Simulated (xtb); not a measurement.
# Geometry relaxation of C₂H₈MoN₂O₂ (part 1 of 4)

The run: geometry relaxation of C₂H₈MoN₂O₂ (Mo(NH)2(OMe)2). Method and program: GFN2-xTB (xtb 6.7.1).

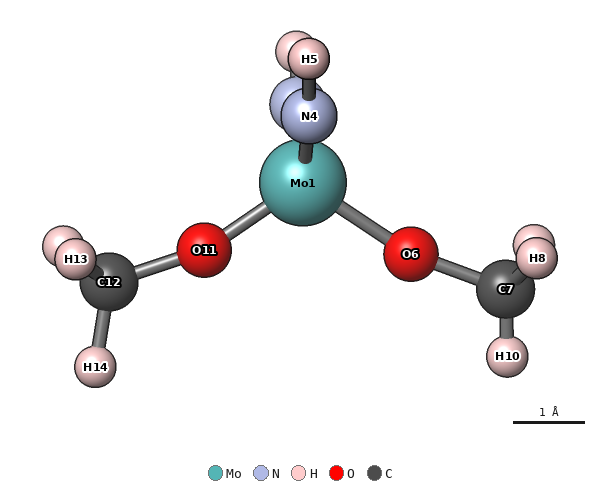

**Figure 1.** The input geometry (ball-and-stick view, seen at a tilt; atoms are numbered from 1 in the order of the input). Sticks mark near contacts. Bond lengths as drawn: C–H 0.98 to 1.22 Å, C–O 1.42 Å, H–N 1.13 Å, Mo–N 1.67 to 1.78 Å and Mo–O 1.69 to 1.83 Å.

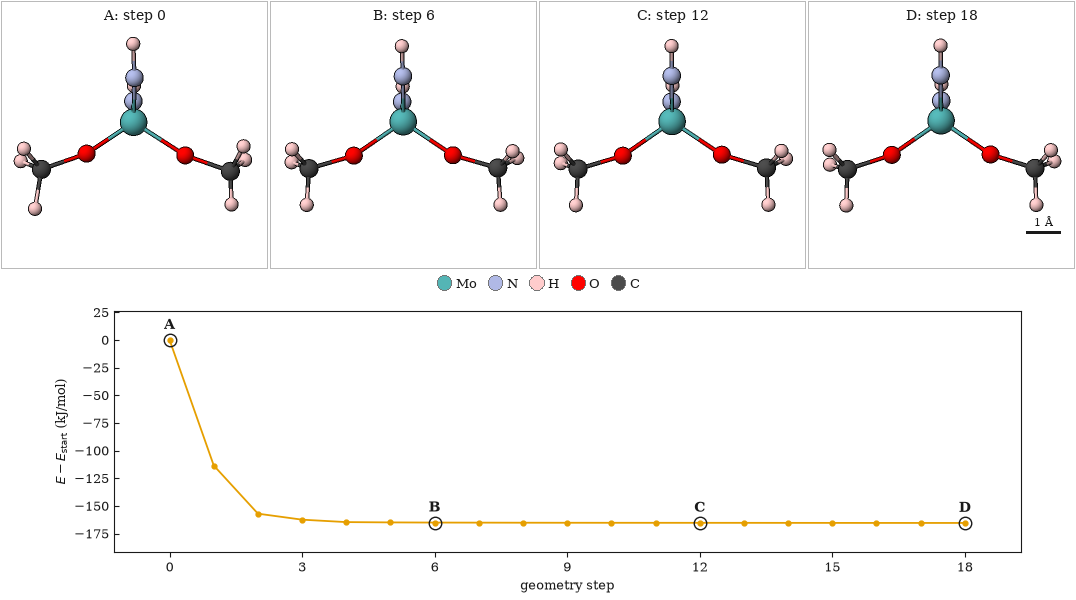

**Figure 2.** Frames of the relaxation (ball-and-stick view, seen at a tilt) above the curves, on which the letters mark them (steps are counted from 0).

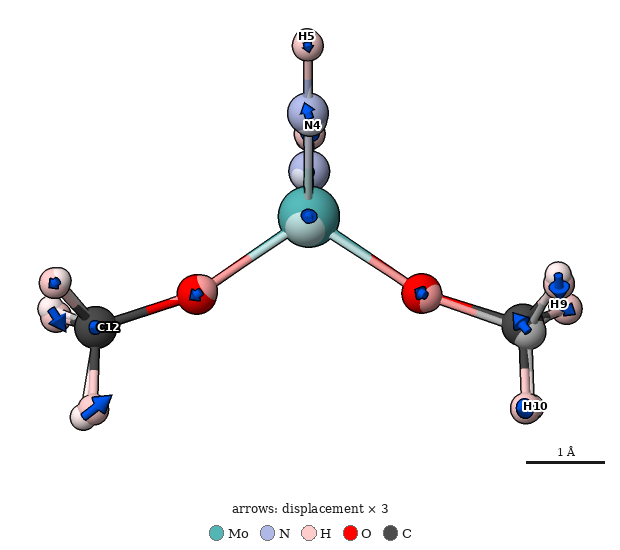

**Figure 3.** Start (faint) and end (solid) with the displacements as blue arrows, magnified 3 times (ball-and-stick view, seen at a tilt). The two geometries are laid on each other by the best rigid fit. After 18 geometry steps the energy has fallen by 165.4 kJ/mol. The largest move after the best rigid fit is that of H14, 0.17 Å. Largest moves by element: H 0.17 Å, C 0.12 Å, Mo 0.09 Å, N 0.08 Å, O 0.07 Å. Distances before and after: C7–H10 0.983 → 1.100 Å, C12–H14 1.214 → 1.100 Å, C7–H8 1.216 → 1.102 Å, N2–H3 1.125 → 1.013 Å. Among the angles that change: H8–C7–H10 124.2° → 108.8°, O6–C7–H8 100.4° → 110.1°, O11–C12–H14 117.8° → 110.2°. (Atoms are counted from 1 in the order of the input.)

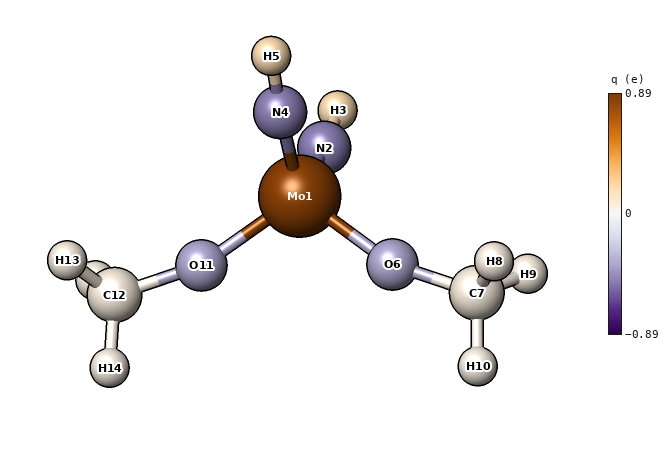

**Figure 4.** Mulliken charges, as the colour of each atom (ball-and-stick view, seen at a tilt; atoms are numbered from 1 in the order of the input). By element: Mo +0.84, N −0.49, H +0.05 to +0.18, O −0.36 and C +0.07 e.

The input and output of the run follow.

Input (input.xyz):
```
15

Mo     0.441880     0.188800     0.242450
N      0.357750     0.897420     1.878380
H      0.367930     1.375360     2.897160
N      2.022720     0.299470    -0.281350
H      3.134290     0.421580    -0.415450
O     -0.624120     1.173650    -0.874080
C     -1.229360     2.175800    -1.681920
H     -0.291060     2.481510    -2.391730
H     -1.385740     2.981120    -0.902960
H     -2.105610     1.886350    -2.019390
O     -0.059100    -1.418500     0.338120
C     -0.235190    -2.766360     0.731960
H      0.741980    -3.309110     0.369980
H     -1.147050    -3.388620     0.226660
H     -0.247260    -2.962650     1.816120
```

File .CHRG:
```
0
```

File .UHF:
```
0
```

File detailed.inp:
```
$opt
   hessian=swart
$end
```

Run as:
```bash
xtb input.xyz --input detailed.inp --gfn2 --opt normal --parallel 1 > xtb.out 2> xtb.err
```

Log:
```
* xtb version 6.7.1
   ID    Z sym.   atoms
    1   42 Mo     1
    2    7 N      2, 4
    3    1 H      3, 5, 8-10, 13-15
    4    8 O      6, 11
    5    6 C      7, 12

           -------------------------------------------------
          |                Calculation Setup                |
           -------------------------------------------------

          program call               : xtb input.xyz --input detailed.inp --gfn2 --opt normal --parallel 1
          coordinate file            : input.xyz
          omp threads                :                     1

           -------------------------------------------------
          |                 G F N 2 - x T B                 |
           -------------------------------------------------

      * Hamiltonian:
        H0-scaling (s, p, d)           1.850000    2.230000    2.230000
        zeta-weighting                 0.500000
      * Dispersion:
        s8                             2.700000
        a1                             0.520000
        a2                             5.000000
        s9                             5.000000
      * Repulsion:
        kExp                           1.500000    1.000000
        rExp                           1.000000
      * Coulomb:
        alpha                          2.000000
        third order                    shell-resolved
        anisotropic                    true
        a3                             3.000000
        a5                             4.000000
        cn-shift                       1.200000
        cn-exp                         4.000000
        max-rad                        5.000000

          ...................................................
          :                      SETUP                      :
          :.................................................:
          :  # basis functions                  42          :
          :  # atomic orbitals                  41          :
          :  # shells                           23          :
          :  # electrons                        44          :
          :  max. iterations                   250          :
          :  Hamiltonian                  GFN2-xTB          :
          :  restarted?                      false          :
          :  GBSA solvation                  false          :
          :  PC potential                    false          :
          :  electronic temp.          300.0000000     K    :
          :  accuracy                    1.0000000          :
          :  -> integral cutoff          0.2500000E+02      :
          :  -> integral neglect         0.1000000E-07      :
          :  -> SCF convergence          0.1000000E-05 Eh   :
          :  -> wf. convergence          0.1000000E-03 e    :
          :  Broyden damping             0.4000000          :
          :  net charge                          0          :
          :  unpaired electrons                  0          :
          ...................................................

 iter      E             dE          RMSdq      gap      omega  full diag
   1    -23.1625199 -0.231625E+02  0.163E+01    2.48       0.0  T
   2    -23.1254615  0.370584E-01  0.200E+01    7.35       1.0  T
   3    -24.3827489 -0.125729E+01  0.474E+00    5.10       1.0  T
   4    -24.5836845 -0.200936E+00  0.247E+00    4.02       1.0  T
   5    -24.5465403  0.371441E-01  0.263E+00    3.37       1.0  T
   6    -24.5721824 -0.256421E-01  0.143E+00    3.47       1.0  T
   7    -24.5871801 -0.149978E-01  0.229E-01    3.76       1.0  T
   8    -24.5872072 -0.270927E-04  0.135E-01    3.73       1.0  T
   9    -24.5872530 -0.457352E-04  0.866E-02    3.75       1.0  T
  10    -24.5872544 -0.140314E-05  0.715E-02    3.75       1.0  T
  11    -24.5872625 -0.814538E-05  0.248E-02    3.74       1.0  T
  12    -24.5872631 -0.550807E-06  0.994E-03    3.75       2.6  T
  13    -24.5872635 -0.400251E-06  0.519E-03    3.75       5.0  T
  14    -24.5872637 -0.211051E-06  0.131E-03    3.75      19.7  T
  15    -24.5872637  0.151984E-07  0.250E-03    3.75      10.3  T
  16    -24.5872637 -0.203500E-07  0.610E-04    3.75      42.3  T
  17    -24.5872637 -0.356710E-09  0.111E-04    3.75     233.6  T

   *** convergence criteria satisfied after 17 iterations ***

         #    Occupation            Energy/Eh            Energy/eV
      -------------------------------------------------------------
         1        2.0000           -0.7189118             -19.5626
       ...           ...                  ...                  ...
        16        2.0000           -0.4311883             -11.7332
        17        2.0000           -0.4248903             -11.5619
        18        2.0000           -0.4167588             -11.3406
        19        2.0000           -0.3781757             -10.2907
        20        2.0000           -0.3687577             -10.0344
        21        2.0000           -0.3441099              -9.3637
        22        2.0000           -0.3279137              -8.9230 (HOMO)
        23                         -0.1902123              -5.1759 (LUMO)
        24                         -0.1779894              -4.8433
        25                         -0.1380834              -3.7574
        26                         -0.1122698              -3.0550
        27                         -0.1059402              -2.8828
       ...                                ...                  ...
        41                          0.5410344              14.7223
      -------------------------------------------------------------
                  HL-Gap            0.1377014 Eh            3.7470 eV
             Fermi-level           -0.2590630 Eh           -7.0495 eV

 SCC (total)                   0 d,  0 h,  0 min,  0.013 sec
 SCC setup                      ...        0 min,  0.000 sec (  0.780%)
 Dispersion                     ...        0 min,  0.000 sec (  0.626%)
 classical contributions        ...        0 min,  0.000 sec (  0.178%)
 integral evaluation            ...        0 min,  0.002 sec ( 12.948%)
 iterations                     ...        0 min,  0.007 sec ( 56.840%)
 molecular gradient             ...        0 min,  0.004 sec ( 27.438%)
 printout                       ...        0 min,  0.000 sec (  0.788%)

         :::::::::::::::::::::::::::::::::::::::::::::::::::::
         ::                     SUMMARY                     ::
         :::::::::::::::::::::::::::::::::::::::::::::::::::::
         :: total energy             -24.379423234617 Eh    ::
         :: gradient norm              0.285829890752 Eh/a0 ::
         :: HOMO-LUMO gap              3.747046027609 eV    ::
         ::.................................................::
         :: SCC energy               -24.587229526137 Eh    ::
         :: -> isotropic ES            0.112190141871 Eh    ::
         :: -> anisotropic ES          0.011233464375 Eh    ::
         :: -> anisotropic XC          0.014555477271 Eh    ::
         :: -> dispersion             -0.009893271710 Eh    ::
         :: repulsion energy           0.207806291520 Eh    ::
         :: add. restraining           0.000000000000 Eh    ::
         :: total charge              -0.000000000000 e     ::
         :::::::::::::::::::::::::::::::::::::::::::::::::::::

      -----------------------------------------------------------
     |                   =====================                   |
     |                        A N C O P T                        |
     |                   =====================                   |
     |               Approximate Normal Coordinate               |
     |                Rational Function Optimizer                |
      -----------------------------------------------------------
      -----------------------------------------------------------
     |                   =====================                   |
     |                        A N C O P T                        |
     |                   =====================                   |
     |               Approximate Normal Coordinate               |
     |                Rational Function Optimizer                |
      -----------------------------------------------------------

          ...................................................
          :                      SETUP                      :
          :.................................................:
          :   optimization level            normal          :
          :   max. optcycles                   200          :
          :   ANC micro-cycles                  20          :
          :   degrees of freedom                39          :
          :.................................................:
          :   RF solver                   davidson          :
          :   write xtbopt.log                true          :
          :   linear?                        false          :
          :   energy convergence         0.5000000E-05 Eh   :
          :   grad. convergence          0.1000000E-02 Eh/α :
          :   maxmium RF displ.          1.0000000          :
          :   Hlow (freq-cutoff)         0.1000000E-01      :
          :   Hmax (freq-cutoff)         5.0000000          :
          :   S6 in model hess.         20.0000000          :
          ...................................................

generating ANC from exact Hessian ...
Using Swart-Hessian
 Shifting diagonal of input Hessian by    3.9965590114903965E-003
 Lowest  eigenvalues of input Hessian
    0.000000    0.000000    0.000000    0.000000    0.000000    0.000000
    0.010000    0.012333    0.036433    0.059607    0.071621    0.081379
    0.098394    0.157470    0.170231    0.173723    0.211797    0.235833
 Highest eigenvalues
    1.583423    1.621738    1.679843    1.788755    1.908702    4.184610

........................................................................
.............................. CYCLE    1 ..............................
........................................................................

 iter      E             dE          RMSdq      gap      omega  full diag
   1    -24.5872637 -0.245873E+02  0.298E-05    3.75       0.0  T
   2    -24.5872637  0.653344E-11  0.683E-05    3.75     377.8  T
   3    -24.5872637 -0.993694E-11  0.967E-06    3.75    2668.9  T
     SCC iter.                  ...        0 min,  0.002 sec
     gradient                   ...        0 min,  0.004 sec
 * total energy  :   -24.3794232 Eh     change       -0.4824230E-10 Eh
   gradient norm :     0.2858301 Eh/α   predicted     0.0000000E+00 (-100.00%)
   displ. norm   :     0.2460563 α      lambda       -0.6164915E-01
   maximum displ.:     0.1149517 α      in ANC's #32, #34, #22, ...
```

The xtb run behind this (15 atoms in its input) took 0.25 s (wall time) on one thread of Intel Xeon at 2.7 GHz. The host was shared with other jobs, which can slow a run.
